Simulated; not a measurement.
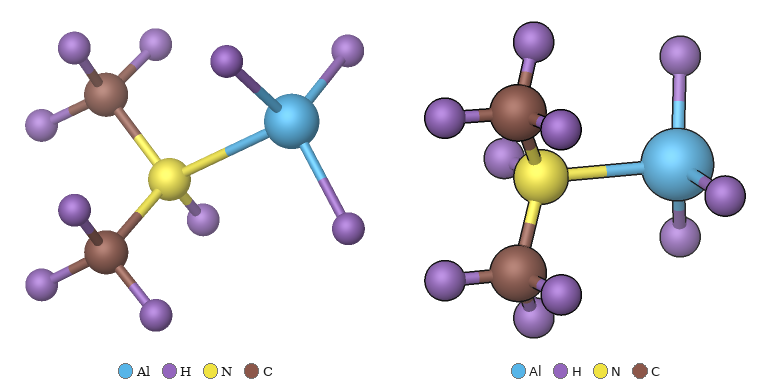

The same structure drawn twice, from different directions.

Computed geometry: PBE0-D4/def2-TZVP optimisation.

Describe the molecule.

It has 14 atoms: 2 carbon, 10 hydrogen, 1 aluminium and 1 nitrogen (C₂H₁₀AlN). The point group is Cs. Coordination: 1 Al tetrahedral; 1 N tetrahedral; 2 C tetrahedral.

The PBE0-D4/def2-TZVP run behind this (14 atoms in its input) took 47 s of wall time on 4 threads of Intel Xeon Platinum 8488C. The host was shared with other jobs. The program was a development build.
